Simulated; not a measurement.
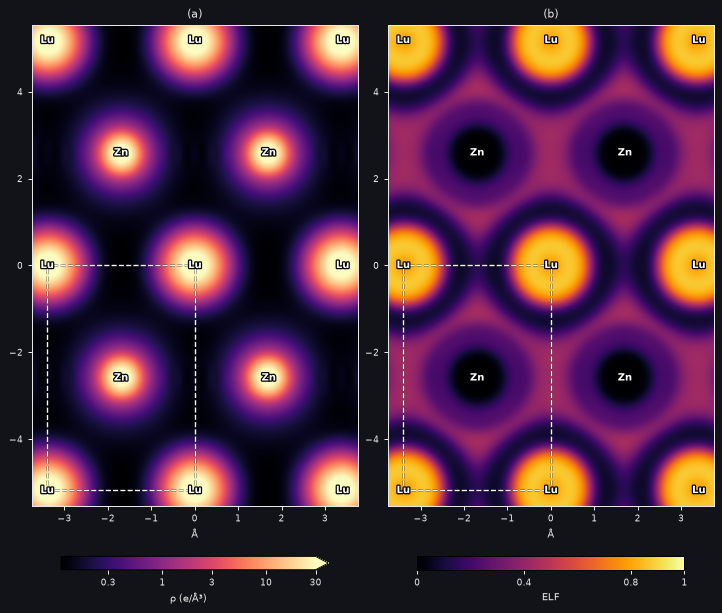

Figure 1: LuZn. (a) valence pseudo-density; (b) electron localisation function on the (101̄) plane of the conventional cell.

Space group P4/mmm; a generated structure, not necessarily the stable one; built by placing these elements on a known structure type; computed pressure about −4 GPa in this cell; computed without spin polarisation.

Computed with an electronic-structure code, DFT PBE, scalar-relativistic, plane waves, PAW.

The density is the valence pseudo-density of a PAW calculation; it isn't the true density close to the nuclei.

Describe what can be read from this map.

The plane passes through Lu and Zn nuclei.
Lu–Zn (3.10 Å): ρ at the midpoint is about 0.15 e/Å³; the ELF is about 0.25 at the midpoint; no localised pair shows between them.
Lu–Lu (3.40 Å): ρ is about 0.11 e/Å³ halfway; the ELF is about 0.15 at the midpoint; no shared electron pair shows on this line.
Between the atoms the lowest density in this plane is 0.11 e/Å³.
The features right at Lu lie inside the PAW spheres, where the map follows smoothed inner orbitals and isn't to be read closely.

Does the calculation make it a metal, or give it a gap?

It is metallic or semimetallic at this level of theory: no gap opens.

The PBE single point behind this (2 atoms in its input) needed 3.4 s (wall time) on 2 threads of AMD EPYC 9R45 (Zen 5), with a peak memory of 0.58 GiB. Launch command: `dft run input.yaml --threads 2 --pin off --max-ram 5120MiB --backend cpu --events-out ev --progress --plain --runs-dir out`. The host was shared, and the program was a development build.
